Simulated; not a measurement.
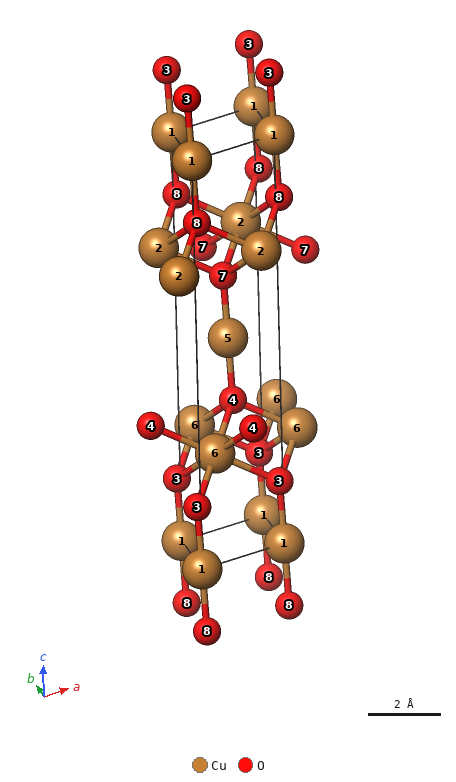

Fig. 1: The structure (ball-and-stick view of the reduced cell, seen slightly off an axis; bonded neighbours outside the cell are drawn too; atoms are numbered from 1 in the order of the input). An atom can appear more than once, as a periodic image. Near neighbours in the periodic cell (some may lie outside the picture): Cu has 2 O at 1.81 Å; Cu has 6 O at 2.03 Å; O has 4 Cu at 1.81 to 2.03 Å.

## Single-point calculation of CuO (part 1 of 2)

The run: single-point calculation of CuO (R-3m, 8 atoms in the cell). Method and program: DFT PBE, scalar-relativistic, plane waves, PAW, spin-polarised.

The structure was built on a prototype by a generator; it need not be a known phase. It belongs to a series of runs on one base structure; here: antiferromagnetic, doubled cell, propagation vector (1/2, 1/2, 1/2). Figures and captions count atoms from 1; the log counts them from 0 in places.

### Log
```
basis.fft_grid_basis auto: the FFT boxes are laid along the combinations [[1, 0, -1], [0, 1, -1], [1, 1, -1]] of the cell's own vectors, 3.027, 3.027 and 11.469 Å long. The dense box has 24×24×80 points. Along the cell's own vectors, as sized, it would have 80×80×80, 11.11 times as many. Of the 12 symmetry operations that the crystal satisfies within crystal.symmetry.tolerance (time reversal apart; of a slab, those that keep its plane) the dense box along the cell's own vectors carries 12, and the one as laid loses 8 of those. basis.fft_grid_basis: typed keeps the cell's own vectors: state it where this run's energies or levels are differenced outside the engine with another run's, or held beside a run that keeps those vectors.
Engine: dft, aarch64-unknown-linux-gnu
Pseudopotentials: kind: paw
Pseudopotential: Cu, paw, valence charge 19, recommended cutoff 420 eV (normal), Cu.paw
Pseudopotential: O, paw, valence charge 6, recommended cutoff 420 eV (normal), O.paw
Functional definition: PBE
  parameter kappa = 0.804
  parameter beta = 0.06672455060314922
  exchange = pbe_x(kappa = kappa, mu = beta*pi^2/3)
  correlation = pbe_c(beta = beta)
Crystal: 8 atoms, lattice volume = 89.960 Å³
Basis set: ecut = 420 eV, 1741 PW (Γ), FFT grids on a1−a3, a2−a3, a1+a2−a3, exchange–correlation on 48×48×160 points (8 copies of the dense FFT grid, shifted against one another)
Bands: 62, of which v1, the nominal top of the filled ones, is band 50 counted from 1 (49 counted from 0)
Symmetry: 12 space group operations
Space group: R-3m (ITA 166), of the structure as read, at distance tolerance 4.5e-5 Å
Magnetic group: BNS 166.102 (UNI 1332), of the structure as read, at distance tolerance 4.5e-5 Å
k-points: 290 of 2916
Non-local potential: Cu, projectors of the file, l = 0: 3, l = 1: 2, l = 2: 3, l = 3: 1
Non-local potential: O, projectors of the file, l = 0: 2, l = 1: 2, l = 2: 1
PAW form: soft (Blöchl's): semilocal exchange-correlation on the pseudo side does not see the compensation charge
PAW one-centre angular grid: Cu, 590 points (default); XC on 64 Gauss nodes
PAW one-centre angular grid: O, 110 points (default); XC on 64 Gauss nodes
Initial density: superposition of atomic densities (chi_scale 0.1, normalization cell, long waves kept (reshape's long-wave potential 0.38 eV rms))
Starting moments: Σ|m| = 2 μB on 2 of 8 sites
Starting magnetic order: antiferromagnet; a translation exchanges its spin sublattices: spin-degenerate at every k-point
Initial wavefunctions: pseudopotential atomic-orbital guess
Functional: x = pbe(κ = 0.804, μ = 0.2195149727645171), c = pbe(β = 0.06672455060314922)
SCF iter   1: F=—  HF=-28764.815600 eV  |F-HF|=—  |Δ(HF+E_count)|=         —  Δρ=6.06e-2 (↑6.06e-2 ↓6.06e-2)  dr2=1.36e1  dr2_m=2.46e-1  M=0.000 μB ∫|m|=1.988 μB  β_m=0.30  ethr=3.10e-3  ⟨swp⟩=5.1  Hψ=57497  notcnv=0  defer=156
preconditioner: auto → Kerker (q_TF=auto, 2.777 Å⁻¹)  [metal: Δε(μ)=0.001 eV  Ē_g=12.004 eV  σ=0.100 eV  W_gap=0.00  n_scr=40 (ndim 8)  ℏωp=32.3 eV  f_vac=0.012  D(μ)=8.58/eV (n_scr^D=92)]
spin=Collinear: Kerker preconditioning applied to the charge; magnetization (m = ρ↑ − ρ↓) channel mixes plain (no charge-response kernel on spin).
SCF iter   2: F=—  HF=-28764.325392 eV  |F-HF|=—  |Δ(HF+E_count)|=   4.90e-1  Δρ=4.05e-2 (↑4.05e-2 ↓4.05e-2)  dr2=1.75e0  dr2_m=7.88e-1  M=0.000 μB ∫|m|=1.522 μB  β_m=0.30  ethr=3.10e-3  ⟨swp⟩=2.1  Hψ=30645  notcnv=0  defer=1403
SCF iter   3: F=—  HF=-28764.313232 eV  |F-HF|=—  |Δ(HF+E_count)|=   1.22e-2  Δρ=2.62e-2 (↑2.62e-2 ↓2.62e-2)  dr2=3.38e0  dr2_m=8.86e-2  M=0.000 μB ∫|m|=1.997 μB  β_m=0.30  ethr=1.75e-3  ⟨swp⟩=2.0  Hψ=27919  notcnv=0  defer=1405
SCF iter   4: F=—  HF=-28764.178136 eV  |F-HF|=—  |Δ(HF+E_count)|=   1.35e-1  Δρ=2.51e-2 (↑2.51e-2 ↓2.51e-2)  dr2=7.84e-1  dr2_m=2.02e-1  M=0.000 μB ∫|m|=1.830 μB  β_m=0.30  ethr=1.75e-3  ⟨swp⟩=2.4  Hψ=24463  notcnv=0  defer=1405
SCF iter   5: F=—  HF=-28764.400068 eV  |F-HF|=—  |Δ(HF+E_count)|=   2.22e-1  Δρ=2.46e-2 (↑2.46e-2 ↓2.46e-2)  dr2=2.03e0  dr2_m=4.38e-2  M=0.000 μB ∫|m|=1.998 μB  β_m=1.00  ethr=7.84e-4  ⟨swp⟩=2.2  Hψ=31274  notcnv=0  defer=1413
SCF iter   6: F=—  HF=-28764.199651 eV  |F-HF|=—  |Δ(HF+E_count)|=   2.00e-1  Δρ=9.52e-3 (↑9.52e-3 ↓9.52e-3)  dr2=3.91e-1  dr2_m=6.98e-3  M=0.000 μB ∫|m|=2.128 μB  β_m=0.30  ethr=7.84e-4  ⟨swp⟩=2.0  Hψ=19002  notcnv=0  defer=1413
SCF iter   7: F=—  HF=-28764.181971 eV  |F-HF|=—  |Δ(HF+E_count)|=   1.77e-2  Δρ=1.30e-2 (↑1.30e-2 ↓1.30e-2)  dr2=3.67e-1  dr2_m=5.00e-2  M=0.000 μB ∫|m|=1.966 μB  β_m=0.30  ethr=3.91e-4  ⟨swp⟩=2.1  Hψ=22793  notcnv=0  defer=1419
SCF iter   8: F=—  HF=-28764.174620 eV  |F-HF|=—  |Δ(HF+E_count)|=   7.35e-3  Δρ=5.78e-3 (↑5.78e-3 ↓5.78e-3)  dr2=8.53e-2  dr2_m=4.58e-3  M=0.000 μB ∫|m|=2.091 μB  β_m=1.00  ethr=3.67e-4  ⟨swp⟩=2.0  Hψ=18108  notcnv=0  defer=1419
SCF iter   9: F=—  HF=-28764.168092 eV  |F-HF|=—  |Δ(HF+E_count)|=   6.53e-3  Δρ=4.37e-3 (↑4.37e-3 ↓4.37e-3)  dr2=4.25e-2  dr2_m=2.67e-3  M=0.000 μB ∫|m|=2.170 μB  β_m=1.00  ethr=8.53e-5  ⟨swp⟩=1.6  Hψ=21162  notcnv=0  defer=1405
SCF iter  10: F=—  HF=-28764.174445 eV  |F-HF|=—  |Δ(HF+E_count)|=   6.35e-3  Δρ=1.25e-3 (↑1.25e-3 ↓1.25e-3)  dr2=1.15e-3  dr2_m=7.74e-4  M=0.000 μB ∫|m|=2.215 μB  β_m=1.00  ethr=4.25e-5  ⟨swp⟩=2.0  Hψ=24982  notcnv=0  defer=1405
SCF iter  11: F=—  HF=-28764.176143 eV  |F-HF|=—  |Δ(HF+E_count)|=   1.70e-3  Δρ=1.50e-3 (↑1.50e-3 ↓1.50e-3)  dr2=2.43e-3  dr2_m=1.12e-3  M=0.000 μB ∫|m|=2.262 μB  β_m=1.00  ethr=1.15e-6  ⟨swp⟩=2.0  Hψ=25291  notcnv=0  defer=1401
SCF iter  12: F=—  HF=-28764.177099 eV  |F-HF|=—  |Δ(HF+E_count)|=   9.56e-4  Δρ=8.82e-4 (↑8.82e-4 ↓8.82e-4)  dr2=1.07e-3  dr2_m=3.85e-4  M=0.000 μB ∫|m|=2.294 μB  β_m=1.00  ethr=1.15e-6  ⟨swp⟩=2.1  Hψ=24169  notcnv=0  defer=1401
SCF iter  13: F=—  HF=-28764.177947 eV  |F-HF|=—  |Δ(HF+E_count)|=   8.48e-4  Δρ=4.81e-4 (↑4.81e-4 ↓4.81e-4)  dr2=1.95e-5  dr2_m=1.81e-4  M=0.000 μB ∫|m|=2.318 μB  β_m=0.30  ethr=1.07e-6  ⟨swp⟩=2.1  Hψ=25342  notcnv=0  defer=1401
Mixer restart at iter 13: flushing history
spin-set hold released at iteration 13 (site moments contracting): the magnetisation degrees of freedom join the quasi-Newton model from the next iteration; the mixer history was flushed
SCF iter  14: F=—  HF=-28764.178936 eV  |F-HF|=—  |Δ(HF+E_count)|=   9.90e-4  Δρ=9.06e-4 (↑9.06e-4 ↓9.06e-4)  dr2=1.47e-4  dr2_m=6.31e-4  M=0.000 μB ∫|m|=2.340 μB  β_m=0.30  ethr=1.95e-8  ⟨swp⟩=2.0  Hψ=31236  notcnv=0  defer=1401
SCF iter  15: F=—  HF=-28764.179559 eV  |F-HF|=—  |Δ(HF+E_count)|=   6.22e-4  Δρ=1.04e-3 (↑1.04e-3 ↓1.04e-3)  dr2=4.76e-5  dr2_m=8.77e-4  M=0.000 μB ∫|m|=2.358 μB  β_m=0.65  ethr=1.95e-8  ⟨swp⟩=2.0  Hψ=30890  notcnv=0  defer=1401
SCF iter  16: F=—  HF=-28764.181033 eV  |F-HF|=—  |Δ(HF+E_count)|=   1.47e-3  Δρ=2.41e-3 (↑2.41e-3 ↓2.41e-3)  dr2=6.34e-3  dr2_m=3.08e-3  M=0.000 μB ∫|m|=2.423 μB  β_m=0.10  ethr=1.95e-8  ⟨swp⟩=3.1  Hψ=35666  notcnv=0  defer=1401  recentre
SCF iter  17: F=—  HF=-28764.179387 eV  |F-HF|=—  |Δ(HF+E_count)|=   1.65e-3  Δρ=3.94e-4 (↑3.94e-4 ↓3.94e-4)  dr2=6.29e-5  dr2_m=1.08e-4  M=0.000 μB ∫|m|=2.380 μB  β_m=0.09  ethr=1.95e-8  ⟨swp⟩=3.1  Hψ=35558  notcnv=0  defer=1401
SCF iter  18: F=—  HF=-28764.180606 eV  |F-HF|=—  |Δ(HF+E_count)|=   1.22e-3  Δρ=3.12e-4 (↑3.12e-4 ↓3.12e-4)  dr2=6.20e-5  dr2_m=5.47e-5  M=0.000 μB ∫|m|=2.444 μB  β_m=0.22  ethr=1.95e-8  ⟨swp⟩=3.0  Hψ=36902  notcnv=0  defer=1401
SCF iter  19: F=—  HF=-28764.182287 eV  |F-HF|=—  |Δ(HF+E_count)|=   1.68e-3  Δρ=3.05e-4 (↑3.05e-4 ↓3.05e-4)  dr2=2.86e-5  dr2_m=6.75e-5  M=0.000 μB ∫|m|=2.617 μB  β_m=0.41  ethr=1.95e-8  ⟨swp⟩=3.0  Hψ=40389  notcnv=0  defer=1401
SCF iter  20: F=—  HF=-28764.182378 eV  |F-HF|=—  |Δ(HF+E_count)|=   9.09e-5  Δρ=1.21e-4 (↑1.21e-4 ↓1.21e-4)  dr2=1.41e-5  dr2_m=5.84e-6  M=0.000 μB ∫|m|=2.621 μB  β_m=0.70  ethr=1.95e-8  ⟨swp⟩=2.0  Hψ=34316  notcnv=0  defer=1403
SCF iter  21: F=—  HF=-28764.182383 eV  |F-HF|=—  |Δ(HF+E_count)|=   4.87e-6  Δρ=6.90e-5 (↑6.90e-5 ↓6.90e-5)  dr2=7.93e-6  dr2_m=1.08e-6  M=0.000 μB ∫|m|=2.624 μB  β_m=0.85  ethr=1.41e-8  ⟨swp⟩=2.0  Hψ=25482  notcnv=0  defer=1403
SCF iter  22: F=—  HF=-28764.182382 eV  |F-HF|=—  |Δ(HF+E_count)|=   8.68e-7  Δρ=3.80e-5 (↑3.80e-5 ↓3.80e-5)  dr2=5.40e-7  dr2_m=1.06e-6  M=0.000 μB ∫|m|=2.625 μB  β_m=0.90  ethr=7.93e-9  ⟨swp⟩=2.0  Hψ=22812  notcnv=0  defer=1403
SCF iter  23: F=—  HF=-28764.182383 eV  |F-HF|=—  |Δ(HF+E_count)|=   8.89e-7  Δρ=4.15e-5 (↑4.15e-5 ↓4.15e-5)  dr2=4.47e-6  dr2_m=3.53e-7  M=0.000 μB ∫|m|=2.628 μB  β_m=0.90  ethr=5.40e-10  ⟨swp⟩=2.0  Hψ=27421  notcnv=0  defer=1403
SCF iter  24: F=—  HF=-28764.182383 eV  |F-HF|=—  |Δ(HF+E_count)|=   1.97e-7  Δρ=2.28e-5 (↑2.28e-5 ↓2.28e-5)  dr2=1.63e-6  dr2_m=7.75e-8  M=0.000 μB ∫|m|=2.629 μB  β_m=0.95  ethr=5.40e-10  ⟨swp⟩=2.0  Hψ=20182  notcnv=0  defer=1403
iter 25 did not close the SCF: its close was put off for a magnetic moment that had not settled (scf_convergence_deferred on its scf_iter line)
SCF iter  25: F=-28764.182383 eV  HF=-28764.182383 eV  |F-HF|=1.64e-9  |Δ(HF+E_count)|=   1.19e-7  Δρ=6.03e-6 (↑6.03e-6 ↓6.03e-6)  dr2=7.08e-9  dr2_m=2.74e-8  M=0.000 μB ∫|m|=2.627 μB  β_m=0.93  ethr=1.00e-10  ⟨swp⟩=8.3  Hψ=72659  notcnv=0
SCF iter  26: F=-28764.182383 eV  HF=-28764.182383 eV  |F-HF|=6.28e-9  |Δ(HF+E_count)|=   2.30e-8  Δρ=1.84e-6 (↑1.84e-6 ↓1.84e-6)  dr2=6.96e-9  dr2_m=8.41e-10  M=0.000 μB ∫|m|=2.628 μB  ethr=7.08e-12  ⟨swp⟩=1.0  Hψ=50429  notcnv=0
SCF 1 converged in 26 iterations: F = -28764.182383 eV  dr2 = 6.96e-9
  greatest PAW one-centre occupation: 1.000 electrons in one spin orbital (limit 2), on the Cu atom at site 5 (counted from 0), in its partial waves of l = 0
```

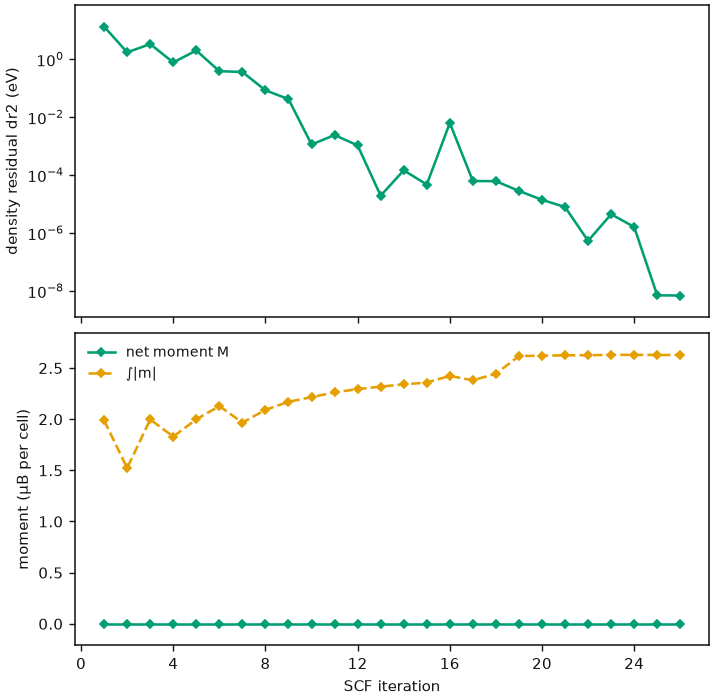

Fig. 2: Convergence of the self-consistent field: density residual dr2 and magnetic moment against the SCF iteration. The residual falls unevenly and jumps up by a factor of two or more 5 times on the way down. The net moment stays at 0.0 μB per cell.

Timing: the PBE single point behind this (8 atoms in its input) took 4.4 min of wall time on one thread of Arm Neoverse V1, with a peak memory of 1.7 GiB. The command was `dft run input.yaml --threads 1 --pin off --max-ram 2560MiB --backend cpu --events-out ev --progress --plain --runs-dir out`. The host was shared with other jobs. The program was a development build.
